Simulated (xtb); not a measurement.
# GFN0-xTB run of CdH2 (SMILES [H][Cd][H])

Aim: the electronic atomisation energy of CdH2 at GFN0-xTB, from 3 runs. 

The results are computed with xtb 6.7.1.

4 further runs of the same task are left out: 1 for a known fault of the program, 3 set aside as unsound or not needed.

### 1 The system as given

CdH2: 3 atoms, total charge 0, spin state singlet. As SMILES, `[H][Cd][H]`. Geometry: a GFN2-xTB relaxation, a rough one for these elements and not checked as a minimum.

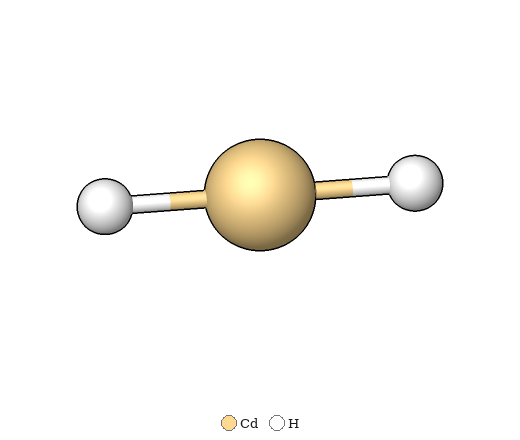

The structure, seen from a chosen angle (cadmium orange, hydrogen white).

### 2 Energy and forces at GFN0-xTB

Contents of geom.xyz:

```xyz
3
CdH2
Cd     0.00026000     0.00015000     0.00051000
H     -0.01745000    -0.02153000     1.65716000
H      0.01719000     0.02138000    -1.65767000
```

Started as:

```
$ xtb geom.xyz --gfn0 --grad | tee out.txt
```

Standard output:

```text
* xtb version 6.7.1
[...]
          :  # basis functions                   8          :
[...]
          :  # electrons                         4          :
[...]
 Zeroth order Hamiltonian       ...        0 min,  0.000 sec ( 22.587%)
[...]
         ::                     SUMMARY                     ::
         :::::::::::::::::::::::::::::::::::::::::::::::::::::
         :: total energy              -2.036018736848 Eh    ::
         :: gradient norm              0.002081454784 Eh/a0 ::
         :: HOMO-LUMO gap              8.038259797061 eV    ::
         ::.................................................::
         :: H0 energy                 -2.042826976122 Eh    ::
         :: repulsion energy           0.009190252204 Eh    ::
         :: electrostat energy        -0.002091245331 Eh    ::
         :: -> Gsolv                   0.000000000000 Eh    ::
         ::    -> Gsasa                0.000000000000 Eh    ::
         ::    -> Gshift               0.000000000000 Eh    ::
         :: dispersion energy         -0.000290767599 Eh    ::
         :: short-range corr.          0.000000000000 Eh    ::
         :: add. restraining           0.000000000000 Eh    ::
         :: total charge               0.000000000000 e     ::
         :::::::::::::::::::::::::::::::::::::::::::::::::::::
[...]
         2        2.0000           -0.4954829             -13.4828 (HOMO)
         3                         -0.2000823              -5.4445 (LUMO)
[...]
          | TOTAL ENERGY               -2.036018736848 Eh   |
          | GRADIENT NORM               0.002081454784 Eh/α |
          | HOMO-LUMO GAP               8.038259797061 eV   |
           -------------------------------------------------
[...]
```

Standard error:

```text
normal termination of xtb
```

Wall time 0.022 s (1 thread of Arm Neoverse V1, shared host).

### 3 The Cd atom: a single-point energy at GFN0-xTB

Contents of struc.xyz:

```xyz
1
Cd
Cd     0.000000     0.000000     0.000000
```

Started as:

```
$ xtb --json --scc --gfn0 -- struc.xyz | tee xtb.out
```

Standard output:

```text
* xtb version 6.7.1
[...]
          :  # basis functions                   4          :
[...]
          :  # electrons                         2          :
[...]
 Zeroth order Hamiltonian       ...        0 min,  0.000 sec ( 28.331%)
[...]
         ::                     SUMMARY                     ::
         :::::::::::::::::::::::::::::::::::::::::::::::::::::
         :: total energy              -0.882588319406 Eh    ::
         :: gradient norm              0.000000000000 Eh/a0 ::
         :: HOMO-LUMO gap              9.347463500000 eV    ::
         ::.................................................::
         :: H0 energy                 -0.882588319406 Eh    ::
         :: repulsion energy           0.000000000000 Eh    ::
         :: electrostat energy         0.000000000000 Eh    ::
         :: -> Gsolv                   0.000000000000 Eh    ::
         ::    -> Gsasa                0.000000000000 Eh    ::
         ::    -> Gshift               0.000000000000 Eh    ::
         :: dispersion energy          0.000000000000 Eh    ::
         :: short-range corr.          0.000000000000 Eh    ::
         :: add. restraining           0.000000000000 Eh    ::
         :: total charge               0.000000000000 e     ::
         :::::::::::::::::::::::::::::::::::::::::::::::::::::
[...]
         1        2.0000           -0.4412942             -12.0082 (HOMO)
         2                         -0.0977812              -2.6608 (LUMO)
[...]
          | TOTAL ENERGY               -0.882588319406 Eh   |
          | GRADIENT NORM               0.000000000000 Eh/α |
          | HOMO-LUMO GAP               9.347463500000 eV   |
           -------------------------------------------------
[...]
```

Standard error:

```text
normal termination of xtb
```

Run time: 0.022 s. Hardware: 1 thread of Arm Neoverse V1, shared host.

### 4 The H atom: the energy at GFN0-xTB

Contents of coord:

```
$coord
      0.000000000000      0.000000000000      0.000000000000  h
$end
```

Run the same way, it converges to -0.43814 Eh (log not shown).

### 5 Summary of results

Level: GFN0-xTB.

| quantity | value |
| --- | --- |
| molecule: total energy | -2.03602 Eh |
| molecule: dipole moment | 0.01 D |
| molecule: HOMO energy | -13.48 eV |
| molecule: LUMO energy | -5.44 eV |
| molecule: HOMO–LUMO gap | 8.04 eV |
| molecule: dispersion energy | -0.76 kJ/mol |
| molecule: largest force on an atom | 0.081 eV/Å |
| molecule: mean polarisability (D4 model) | 33.9 bohr³ |
| Cd atom: total energy | -0.88259 Eh |
| Cd atom: dipole moment | 0.00 D |
| Cd atom: HOMO energy | -12.01 eV |
| Cd atom: LUMO energy | -2.66 eV |
| Cd atom: HOMO–LUMO gap | 9.35 eV |
| Cd atom: mean polarisability (D4 model) | 51.2 bohr³ |
| H atom: total energy | -0.43814 Eh |
| H atom: dipole moment | 0.00 D |
| H atom: HOMO energy (partly filled) | -11.92 eV |
| H atom: mean polarisability (D4 model) | 5.0 bohr³ |
| electronic atomisation energy | 7.542 eV |

In words: The method runs without spin polarisation, so open shells lack the exchange term that lowers high spin: such energies come out too high. Taking the molecule apart into free atoms costs 7.54 eV (174 kcal/mol), before zero-point energy and without spin-orbit coupling. Tight-binding and semi-empirical models aren't fitted to free atoms, so this value can be far from the true one.
